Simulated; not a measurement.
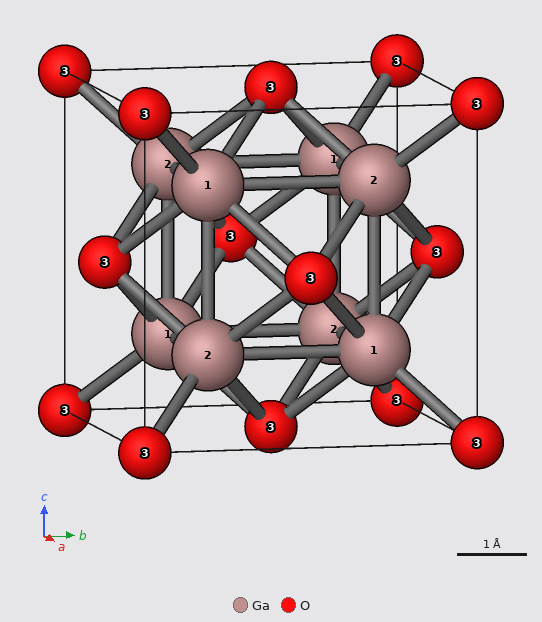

**Figure 1.** The structure (ball-and-stick view of the cell 4 times as large as that of the calculation, set on its symmetry axes, seen slightly off an axis; atoms are numbered from 1 in the order of the input). Near neighbours in the crystal (not all of them lie inside the picture): Ga has 6 Ga at 2.50 Å and 4 O at 2.17 Å; O has 8 Ga at 2.17 Å.

Run report: Ga$_{2}$O, single-point calculation

System: Ga$_{2}$O (Fm-3m, 3 atoms in the cell).
Method: DFT PBE, scalar-relativistic, plane waves, PAW, no spin polarisation.

Figures and captions count atoms from 1; the log counts them from 0 in places.

## Output
```
Engine: dft, aarch64-unknown-linux-gnu
Pseudopotentials: kind: paw
Pseudopotential: Ga, paw, valence charge 13, recommended cutoff 420 eV (normal), Ga.paw
Pseudopotential: O, paw, valence charge 6, recommended cutoff 420 eV (normal), O.paw
Functional definition: PBE
  parameter kappa = 0.804
  parameter beta = 0.06672455060314922
  exchange = pbe_x(kappa = kappa, mu = beta*pi^2/3)
  correlation = pbe_c(beta = beta)
Crystal: 3 atoms, lattice volume = 31.360 Å³
Basis set: ecut = 420 eV, 609 PW (Γ), exchange–correlation on 48×48×48 points (8 copies of the dense FFT grid, shifted against one another)
Bands: 20, of which v1, the nominal top of the filled ones, is band 16 counted from 1 (15 counted from 0)
Symmetry: 48 space group operations
Space group: Fm-3m (ITA 225), of the structure as read, at distance tolerance 3.2e-5 Å
k-points: 16 of 216
Non-local potential: Ga, projectors of the file, l = 0: 2, l = 1: 2, l = 2: 3, l = 3: 1
Non-local potential: O, projectors of the file, l = 0: 2, l = 1: 2, l = 2: 1
PAW form: soft (Blöchl's): semilocal exchange-correlation on the pseudo side does not see the compensation charge
PAW one-centre angular grid: Ga, 590 points (default); XC on 64 Gauss nodes
PAW one-centre angular grid: O, 110 points (default); XC on 64 Gauss nodes
Initial density: superposition of atomic densities (neutral atoms: chi_scale 0, normalization atom), corrected by the library's trained network
Initial wavefunctions: pseudopotential atomic-orbital guess
Functional: x = pbe(κ = 0.804, μ = 0.2195149727645171), c = pbe(β = 0.06672455060314922)
SCF iter   1: F=—  HF=-8127.974205 eV  |F-HF|=—  |Δ(HF+E_count)|=         —  Δρ=1.19e-2  dr2=3.41e-2  ethr=1.77e-3  ⟨swp⟩=4.6  Hψ=1294  notcnv=0
preconditioner: auto → none  [insulator: Δε(μ)=0.115 eV  Ē_g=17.209 eV  σ=0.100 eV  W_gap=0.58  n_scr=14 (ndim 8)  ℏωp=37.5 eV  f_vac=0.000  D(μ)=2.17/eV (n_scr^D=14)  ε∞_Penn≈5.8]
SCF iter   2: F=—  HF=-8127.969282 eV  |F-HF|=—  |Δ(HF+E_count)|=   4.92e-3  Δρ=3.52e-3  dr2=3.07e-3  ethr=1.07e-4  ⟨swp⟩=1.5  Hψ=466  notcnv=0
SCF iter   3: F=—  HF=-8127.969134 eV  |F-HF|=—  |Δ(HF+E_count)|=   1.48e-4  Δρ=8.01e-4  dr2=1.26e-4  ethr=9.61e-6  ⟨swp⟩=2.9  Hψ=580  notcnv=0
SCF iter   4: F=—  HF=-8127.969103 eV  |F-HF|=—  |Δ(HF+E_count)|=   3.09e-5  Δρ=3.41e-4  dr2=1.05e-5  ethr=3.92e-7  ⟨swp⟩=2.0  Hψ=556  notcnv=0
SCF iter   5: F=—  HF=-8127.969112 eV  |F-HF|=—  |Δ(HF+E_count)|=   9.58e-6  Δρ=2.89e-5  dr2=1.10e-7  ethr=3.27e-8  ⟨swp⟩=2.0  Hψ=558  notcnv=0
SCF iter   6: F=-8127.969112 eV  HF=-8127.969112 eV  |F-HF|=2.70e-9  |Δ(HF+E_count)|=   1.43e-8  Δρ=3.54e-6  dr2=5.81e-9  ethr=3.13e-10  ⟨swp⟩=4.4  Hψ=1125  notcnv=0
SCF 1 converged in 6 iterations: F = -8127.969112 eV  dr2 = 5.81e-9
  greatest PAW one-centre occupation: 0.995 electrons in one spin orbital (limit 2), on the Ga atom at site 1 (counted from 0), in its partial waves of l = 2
SCF converged after 6 iterations
Free energy (F): -8127.969112 eV
Harris-Foulkes:  -8127.969112 eV  (|F-HF|=2.70e-9)
Internal energy: -8127.957675 eV  (E = F + TS)
E sigma→0 (E₀):  -8127.963394 eV
Entropy (-TS):   -0.011438 eV (-3.813 meV/atom)
Fermi energy:    15.856247 eV
--- Per-component energies (eV) ---
  E_band       = 84.980576
  E_kinetic    = 421.827972
  E_local      = -3315.236235  (includes V_loc(G=0)·N_el)
  E_nonlocal   = 895.078826
  E_hartree    = 1573.632732
  E_xc         = -220.107552
  E_vxc        = -220.511848  (∫ρ·V_xc dr)
  E_paw        = -4127.266141  (= ΣΔE_a)
  E_vpaw       = -843.448548  (= ΣTr[D̂ρ^β])
  E_aug_tail   = 0.002003  (compensation charges beyond the density's cutoff)
  E_ewald      = -3355.889280
  E_smearing   = -0.011438  (= −TS)
  E_closure    = 0.000000  (closes the sum)
  Σ components = -8127.969112   (vs F -8127.969112, Δ=0.00e0)
--- Forces (eV/Å), atoms counted from 1 ---
  atom   1  Ga    -0.00000000     0.00000000    -0.00000000
  atom   2  Ga     0.00000000     0.00000000     0.00000000
  atom   3  O     -0.00000000    -0.00000000     0.00000000
  max |Σ_I F_I| component: 1.85e-17 eV/Å
--- Stress (GPa, compression-positive) ---
       77.800916      -0.000000       0.000000
       -0.000000      77.800916      -0.000000
        0.000000      -0.000000      77.800916
  P = ⅓ Tr σ = 77.8009 GPa (778.009 kbar)
--- Band table (eV; the first three rows and the last of 16) ---
  k-point 0: bands = ["-6.3894", "-0.6904", "-0.6904", "-0.5944", "-0.5944", "-0.5944", "0.2490", "0.2490", "0.2490", "0.4992", "0.4992", "7.0372", "10.0081", "10.0081", "10.0081", "17.2679", "17.2679", "17.2679", "21.6408", "24.5256"]
  k-point 1: bands = ["-6.2399", "-0.6338", "-0.6338", "-0.5169", "-0.5169", "-0.4955", "0.2030", "0.2111", "0.2111", "0.4083", "0.4083", "6.3473", "9.7993", "9.7993", "10.3305", "15.9503", "17.7353", "17.7353", "22.6211", "23.1619"]
  k-point 2: bands = ["-5.9316", "-0.4609", "-0.4609", "-0.3308", "-0.3308", "-0.2081", "0.0992", "0.0992", "0.1617", "0.1716", "0.1716", "4.9433", "9.4511", "9.4511", "10.4137", "15.5197", "18.2414", "18.2414", "21.6922", "22.7250"]
  k-point 15: bands = ["-5.6009", "-0.5165", "-0.4164", "-0.2993", "-0.1737", "-0.0608", "0.0054", "0.0827", "0.2103", "0.2331", "0.2746", "5.5556", "6.7533", "7.2263", "13.7700", "14.9440", "16.1989", "17.1640", "20.6259", "24.6522"]
```

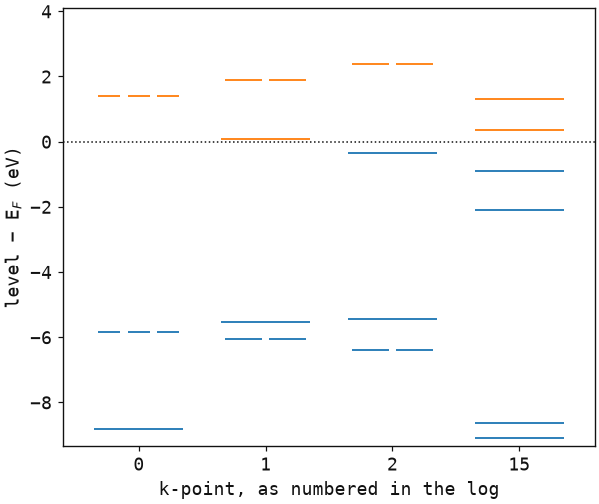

**Figure 2.** Kohn–Sham levels near the Fermi level (dotted) at the few k-points that the log prints; levels within 0.02 eV of each other stand side by side. The system is metallic on the full mesh.

This output came from the following input.

## Input
```yaml
crystal:
  lattice:
    - [0.0, 2.5029350649, 2.5029350649]
    - [2.5029350649, 0.0, 2.5029350649]
    - [2.5029350649, 2.5029350649, 0.0]
  atoms:
    - { symbol: Ga, position: [0.25, 0.25, 0.25] }
    - { symbol: Ga, position: [0.75, 0.75, 0.75] }
    - { symbol: O, position: [0.0, 0.0, 0.0] }
basis:
  ecutwfc: 420
kpoints:
  mp_grid: { grid: [6, 6, 6] }
hamiltonian:
  xc: pbe
scf:
  occupations: { method: gaussian, width: 0.1 }
output:
  forces: true
  stress: true
  eigenvalues: true
```

Command:
```bash
dft run input.yaml --threads 2 --pin off --max-ram 7168MiB --backend cpu --events-out ev --progress --plain --runs-dir out
```

## Summary

- outcome: converged
- space group (tolerance 0.01 Å): Fm-3m (225)
- electrons treated: 32
- free energy: −8127.9691 eV
- Fermi energy: 15.856 eV
- gap on the k-point mesh: none (metallic)
- pressure: 77.80 GPa
- largest force (length of the vector): under 0.001 eV/Å
- hardware: 2 threads of Arm Neoverse V1, 24 GiB of memory available, shared host
- wall time: 1 s (CPU time 1.3 s)
- peak memory: 0.27 GiB

## Notes

The cell is under a pressure of 78 GPa at this level, so it is not at its equilibrium volume.
